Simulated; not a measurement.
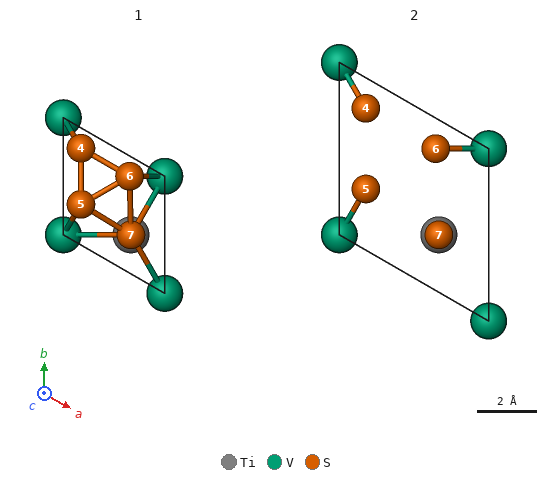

Two geometries of crystalline Ti2VS4 (a generated structure, set up in P3m1) (coarse preliminary run), drawn at one scale. One is the start of a relaxation, the other its converged end. A ball-and-stick model of the cell of the calculation, seen along the c axis.

Computed with DFT PBE, scalar-relativistic, plane waves, PAW. Settings: plane-wave cutoff 420 eV; k-point mesh 6 × 6 × 2; occupations gaussian; smearing width 0.1 eV; collinear spin; cell and atoms relaxed; force threshold 0.04 eV/Å; at most 70 steps.

Question: Which one is relaxed?

Answer: Structure 2 is the relaxed one. The energy falls by 2457 meV per atom in 36 accepted moves (41 points after the start). Largest force component: 5.3 eV/Å at the start, 0.012 eV/Å at the end. Pressure: 32.83 GPa at the start and −0.03 GPa at the end. The line search rejected the trial steps at points 32, 34 of the run. At 3 points the geometry stayed and the basis and grid were re-selected for the new cell (energy shift of 74.5 meV per atom at most each time). A Ti atom moves most relative to the cell: 2.53 Å along −c. Largest moves by element: Ti 2.53 Å, S 1.17 Å, V 1.02 Å. The drawn cell changes as follows: a = b 4.028 → 5.928 Å (+47.2 %), c 9.328 → 4.905 Å (−47.4 %); the volume changes by +13.9 %. Near-neighbour distances that change, for instance: S–Ti 7.265 → 2.452 Å, Ti–V 6.279 → 2.742 Å, S–Ti 6.365 → 2.968 Å, Ti–V 2.356 → 5.079 Å. New bonds form, among them: S–Ti (6.37 → 2.97 Å), S–Ti (7.27 → 2.45 Å). Bonds break, among them: S–S (1.93 → 2.77 Å), S–S (2.10 → 3.15 Å). Bond angles that change, for instance: Ti–V–S 157.4° → 124.5°. The space group stays P3m1 (No. 156). The program noted that the starting moments weren't kept. The run may lie on a higher electronic state than the lowest, so the end point isn't shown to be the ground-state structure. The run took 19 min on 1 thread of Arm Neoverse V2 (shared host), peak memory 0.52 GiB.
